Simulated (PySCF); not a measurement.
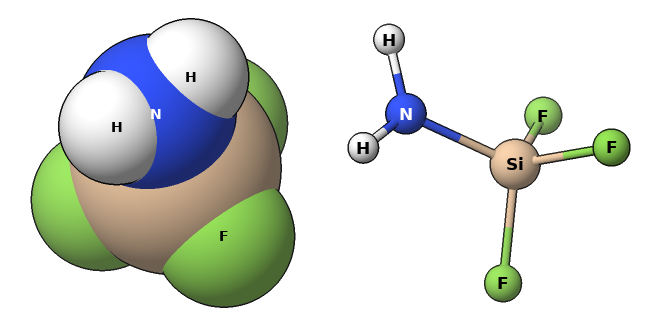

The same structure drawn twice, from different directions.

The computed structure is the end point of a PBE0-D4/def2-TZVP optimisation. No frequency run is at hand to confirm it as a minimum.

Question: Give the formula.

Answer: F3H2NSi, 7 atoms: 3 fluorine, 2 hydrogen, 1 nitrogen and 1 silicon.

Question: What is the point group of this geometry?

Answer: Cs.

Question: How many sets of symmetry-equivalent atoms are there?

Answer: 5: 1 Si, 2 F, 1 F, 1 N, 2 H.

Question: Count the bonded pairs by element.

Answer: 3 F–Si, 2 N–H, 1 N–Si. Sticks follow a distance rule.

The PBE0-D4/def2-TZVP relaxation behind this (7 atoms in its input) took 34 s of wall time on 4 threads of Arm Neoverse V2. The host was shared with other jobs.
